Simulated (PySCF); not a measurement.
# AlAsH6: electronic excitations at several levels of theory, part 2 of 2

PySCF 2.14.0. Atoms count from 0.

## 10. Ultraviolet spectrum: PBE0/def2-SVP

The job: settings as JSON, then the geometry in Å.

```
{"job": {"kind": "uv", "xc": "PBE0", "basis": "def2-SVP"}, "charge": 0, "multiplicity": 1}
Al    -1.521177    -0.017798    -0.029224
As     1.104820     0.009396     0.010506
H     -1.667119    -0.608008    -1.510004
H     -1.710110    -1.003944     1.216995
H     -1.710550     1.555788     0.194972
H      1.832953     0.501590     1.238782
H      1.860814     0.827510    -1.009316
H      1.865477    -1.283677    -0.165163
```

Method: TDDFT PBE0/def2-SVP, vertical, gas phase, core orbitals frozen in the response.

What it wrote:

```text
coarse grid: 28520 points
cycle   1  E = -2481.1093816754  dE = -1.015e+00  |g| = 2.268e-01  |ddm| = 2.342e+00
cycle   2  E = -2481.1187672972  dE = -9.386e-03  |g| = 1.729e-01  |ddm| = 4.136e-01
cycle   3  E = -2481.1225016841  dE = -3.734e-03  |g| = 2.341e-02  |ddm| = 1.518e-01
cycle   4  E = -2481.1225941402  dE = -9.246e-05  |g| = 4.053e-03  |ddm| = 3.018e-02
cycle   5  E = -2481.1226000271  dE = -5.887e-06  |g| = 1.267e-03  |ddm| = 7.259e-03
final grid: 57200 points
cycle   6  E = -2481.1226121680  dE = -2.523e-07  |g| = 9.982e-04  |ddm| = 2.910e-03
cycle   7  E = -2481.1226122688  dE = -1.008e-07  |g| = 9.499e-04  |ddm| = 2.456e-03
cycle   8  E = -2481.1226125228  dE = -2.540e-07  |g| = 1.084e-04  |ddm| = 1.134e-03
cycle   9  E = -2481.1226125246  dE = -1.834e-09  |g| = 3.028e-06  |ddm| = 9.020e-05
cycle  10  E = -2481.1226125246  dE = -7.731e-12  |g| = 5.485e-07  |ddm| = 6.646e-06
converged SCF energy = -2481.1226125246

Static polarisability (au): isotropic 59.777, principal 55.367 55.393 68.571

Singlet excitations
state   eV       nm        f      main configurations
  1   6.4488    192.3   0.00028   H->L+2 0.84
  2   6.4511    192.2   0.00033   H-1->L+2 0.80, H-1->L+1 0.11
  3   6.5990    187.9   0.00006   H->L 0.36, H-1->L+1 0.21, H-1->L 0.21
  4   6.6719    185.8   0.01105   H-1->L 0.48, H->L+1 0.45
  5   6.6737    185.8   0.01066   H-1->L+1 0.44, H->L 0.42, H-1->L+2 0.08
  6   6.8184    181.8   0.03610   H-1->L 0.25, H->L+1 0.24, H-1->L+1 0.17
  7   7.4839    165.7   0.03078   H-2->L 0.90
  8   7.4903    165.5   0.03084   H-2->L+1 0.84
  9   7.7679    159.6   0.77460   H-2->L+2 0.78
 10   8.1116    152.8   0.00076   H->L+3 0.87

Triplet excitations (Tamm-Dancoff, eV): 6.0462 6.0480 6.2675 6.3530
```

Wall time 4 s (1 thread of Arm Neoverse V1, shared host); peak memory 0.5 GiB.

In short: HOMO -7.83 eV, LUMO -0.12 eV; lowest singlet 6.45 eV.

## 11. Excited states and response: PBE0/def2-TZVP

Same as in step 10 but for these lines:

```diff
@@ -1,2 +1,2 @@
-{"job": {"kind": "uv", "xc": "PBE0", "basis": "def2-SVP"}, "charge": 0, "multiplicity": 1}
+{"job": {"kind": "uv", "xc": "PBE0", "basis": "def2-TZVP"}, "charge": 0, "multiplicity": 1}
 Al    -1.521177    -0.017798    -0.029224
```

Level: TDDFT PBE0/def2-TZVP, vertical, gas phase, core orbitals frozen in the response.

What it wrote:

```text
coarse grid: 28520 points
cycle   1  E = -2481.4653378059  dE = -9.911e-01  |g| = 4.172e-01  |ddm| = 1.938e+00
cycle   2  E = -2481.4743147047  dE = -8.977e-03  |g| = 3.833e-01  |ddm| = 4.179e-01
cycle   3  E = -2481.4858413812  dE = -1.153e-02  |g| = 2.787e-02  |ddm| = 1.812e-01
cycle   4  E = -2481.4859923714  dE = -1.510e-04  |g| = 7.043e-03  |ddm| = 2.942e-02
cycle   5  E = -2481.4860063296  dE = -1.396e-05  |g| = 1.965e-03  |ddm| = 8.285e-03
cycle   6  E = -2481.4860076017  dE = -1.272e-06  |g| = 3.096e-04  |ddm| = 2.155e-03
final grid: 57200 points
cycle   7  E = -2481.4860459199  dE = -1.447e-08  |g| = 2.455e-04  |ddm| = 6.423e-04
cycle   8  E = -2481.4860459215  dE = -1.577e-09  |g| = 2.456e-04  |ddm| = 3.947e-04
cycle   9  E = -2481.4860459328  dE = -1.127e-08  |g| = 2.897e-05  |ddm| = 1.853e-04
cycle  10  E = -2481.4860459328  dE = -6.230e-11  |g| = 2.266e-06  |ddm| = 1.449e-05
converged SCF energy = -2481.4860459328

Static polarisability (au): isotropic 65.650, principal 59.079 59.096 78.774

Singlet excitations
state   eV       nm        f      main configurations
  1   6.3209    196.1   0.00047   H->L 0.92
  2   6.3231    196.1   0.00053   H-1->L 0.92
  3   6.5142    190.3   0.00006   H->L+1 0.37, H-1->L+2 0.22, H-1->L+1 0.21
  4   6.5708    188.7   0.00757   H-1->L+1 0.48, H->L+2 0.46
  5   6.5727    188.6   0.00727   H-1->L+2 0.53, H->L+1 0.40
  6   6.7381    184.0   0.03066   H->L+2 0.25, H-1->L+1 0.24, H-1->L+2 0.18
  7   7.3286    169.2   0.02541   H-2->L+1 0.90
  8   7.3348    169.0   0.02556   H-2->L+2 0.90
  9   7.4789    165.8   0.67340   H-2->L 0.80
 10   7.8718    157.5   0.00105   H->L+3 0.86

Triplet excitations (Tamm-Dancoff, eV): 5.9044 5.9068 6.1180 6.2634
```

It took 6.7 s on 1 thread of Arm Neoverse V1, shared host; peak memory 0.5 GiB.

Key values: HOMO -7.87 eV, LUMO -0.34 eV; lowest singlet 6.32 eV.

## 12. Excited states and response: PBE0/aug-cc-pVDZ

Same as in step 11 but for these lines:

```diff
@@ -1,2 +1,2 @@
-{"job": {"kind": "uv", "xc": "PBE0", "basis": "def2-TZVP"}, "charge": 0, "multiplicity": 1}
+{"job": {"kind": "uv", "xc": "PBE0", "basis": "aug-cc-pVDZ"}, "charge": 0, "multiplicity": 1}
 Al    -1.521177    -0.017798    -0.029224
```

Level: TDDFT PBE0/aug-cc-pVDZ, vertical, gas phase, core orbitals frozen in the response.

What it wrote:

```text
coarse grid: 28520 points
cycle   1  E = -2481.4340793143  dE = -9.552e-01  |g| = 1.555e-01  |ddm| = 4.951e+00
cycle   2  E = -2481.4436107173  dE = -9.531e-03  |g| = 6.885e-02  |ddm| = 8.968e-01
cycle   3  E = -2481.4457408838  dE = -2.130e-03  |g| = 1.328e-02  |ddm| = 2.678e-01
cycle   4  E = -2481.4458047071  dE = -6.382e-05  |g| = 2.108e-03  |ddm| = 5.370e-02
cycle   5  E = -2481.4458062423  dE = -1.535e-06  |g| = 2.486e-04  |ddm| = 1.084e-02
final grid: 57200 points
cycle   6  E = -2481.4458403128  dE = -2.637e-08  |g| = 1.028e-04  |ddm| = 3.461e-03
cycle   7  E = -2481.4458403150  dE = -2.227e-09  |g| = 5.892e-05  |ddm| = 4.458e-04
cycle   8  E = -2481.4458403161  dE = -1.099e-09  |g| = 9.977e-06  |ddm| = 1.689e-04
cycle   9  E = -2481.4458403162  dE = -5.093e-11  |g| = 1.046e-06  |ddm| = 3.505e-05
converged SCF energy = -2481.4458403162

Static polarisability (au): isotropic 71.165, principal 64.118 64.131 85.247

Singlet excitations
state   eV       nm        f      main configurations
  1   6.0186    206.0   0.00000   H->L 0.95
  2   6.0217    205.9   0.00000   H-1->L 0.95
  3   6.4674    191.7   0.00005   H->L+1 0.40, H-1->L+1 0.21, H->L+2 0.20
  4   6.4983    190.8   0.00337   H-1->L+1 0.49, H->L+2 0.47
  5   6.4999    190.7   0.00351   H-1->L+2 0.57, H->L+1 0.38
  6   6.6122    187.5   0.00263   H-2->L 0.29, H->L+2 0.20, H-1->L+1 0.20
  7   7.0075    176.9   0.47725   H-2->L 0.65
  8   7.0240    176.5   0.06923   H->L+3 0.88
  9   7.0271    176.4   0.06207   H-1->L+3 0.90
 10   7.2361    171.3   0.00174   H-2->L+1 0.86

Triplet excitations (Tamm-Dancoff, eV): 5.7118 5.7136 6.0674 6.2351
```

It took 6.7 s on 1 thread of Arm Neoverse V1, shared host; peak memory 0.51 GiB.

Key values: HOMO -7.86 eV, LUMO -0.83 eV; lowest singlet 6.02 eV.

## 13. Run by run: electronic excitations

Excitations and ground-state properties, with basis size and wall time:

```
                run  lowest singlet (eV)  brightest (eV)      f  gap (eV)  α (Å³)  μ (D)  functions   time
    B3LYP/def2-SVPD                 6.03            7.09  0.489      6.90   10.40   3.73        110   29 s
     PBE0/def2-SVPD                 6.20            7.28  0.415      7.34   10.38   3.86        110   19 s
BHandHLYP/def2-SVPD                 6.80            7.75  0.167      9.19    9.96   3.87        110   17 s
CAM-B3LYP/def2-SVPD                 6.55            7.53  0.091      9.52   10.20   3.86        110   22 s
  wB97X-D/def2-SVPD                 6.61            7.62  0.130     10.88   10.30   3.90        110   20 s
  LC-wPBE/def2-SVPD                 6.97            8.19  0.196     11.98    9.96   4.05        110   38 s
        PBE0/6-31G*                 6.45            7.96  1.071      7.79    8.22   4.07         62  3.2 s
      PBE0/def2-SVP                 6.45            7.77  0.775      7.71    8.86   4.07         80    4 s
     PBE0/def2-TZVP                 6.32            7.48  0.673      7.54    9.73   3.86        121  6.7 s
   PBE0/aug-cc-pVDZ                 6.02            7.01  0.477      7.03   10.55   3.83        117  6.7 s
```

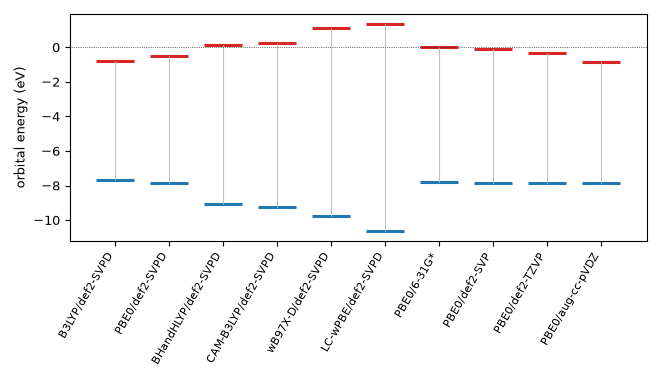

HOMO (blue) and LUMO (red) run by run.

## 14. Outcome

What follows sums up all 2 parts.

| quantity | value |
| --- | --- |
| point group | C3v |
| rotational constants (main isotopes) | 39.31, 3.10, 3.10 GHz |
| lowest singlet (B3LYP/def2-SVPD) | 6.03 eV (206 nm), f = 0.000 |
| brightest single state of those computed | state 9, 7.09 eV, f = 0.489 |
| lowest triplet | 5.76 eV |
| vertical ionisation energy (ΔSCF) | 10.10 eV |
| range of the lowest singlet | 6.02 to 6.97 eV |

Single values in the summary come from the first run of each kind that ended normally (B3LYP/def2-SVPD), which need not be the best level. Over 14 steps the energy fell by 0.931 eV; of the close pairs, Al0–H3 changed most, 1.547 to 1.600 Å. No frequency check was run at this level, so the end point may be a saddle. The first singlet state (HOMO→LUMO 0.97) lies at 6.03 eV and is dark; of the 10 states computed, the strongest absorption comes from state 9 at 7.09 eV. The lowest triplet lies 0.27 eV below the lowest singlet (triplets in Tamm-Dancoff, singlets in full TDDFT). ΔSCF puts the ionisation energy at 10.10 eV, 2.41 eV above −ε(HOMO). The lowest singlet runs from 6.02 eV (PBE0/aug-cc-pVDZ) to 6.97 eV (LC-wPBE/def2-SVPD), while the orbital gap spans 6.90 to 11.98 eV. The lowest state need not be the same one in every run.
